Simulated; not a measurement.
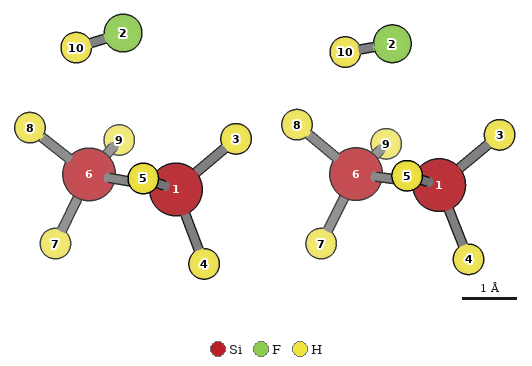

Two geometries of Si2H7F, drawn at one scale. One is the start of a relaxation, the other its converged end. A ball-and-stick model, seen from a free direction.

Level of theory: RKS PBE0/def2-SVP. (no spin polarisation; force threshold 0.03 eV/Å; at most 50 steps)

**Which one is relaxed?**

The left one is the relaxed one. The run was meant to prepare an end point of a later path (reaction) calculation, from a guessed geometry; whether the relaxed structure still is that end point isn't judged here. F2 moves most after the best rigid fit: 0.25 Å. Largest moves by element: F 0.25 Å, Si 0.10 Å, H 0.10 Å. Near-neighbour distances that change, for instance: Si1–Si6 2.258 → 2.350 Å. The energy falls by 1.95 kcal/mol in 6 accepted moves (9 points after the start). Largest force component: 1 eV/Å at the start, 0.028 eV/Å at the end. The line search rejected the trial steps at points 4, 6, 8 of the run, counted from 0. The forces were under the threshold at step 7 (counted from 0), but the run went on from there. Cost: 17 s on 2 threads of Arm Neoverse V1 (shared host), peak memory 0.16 GiB.
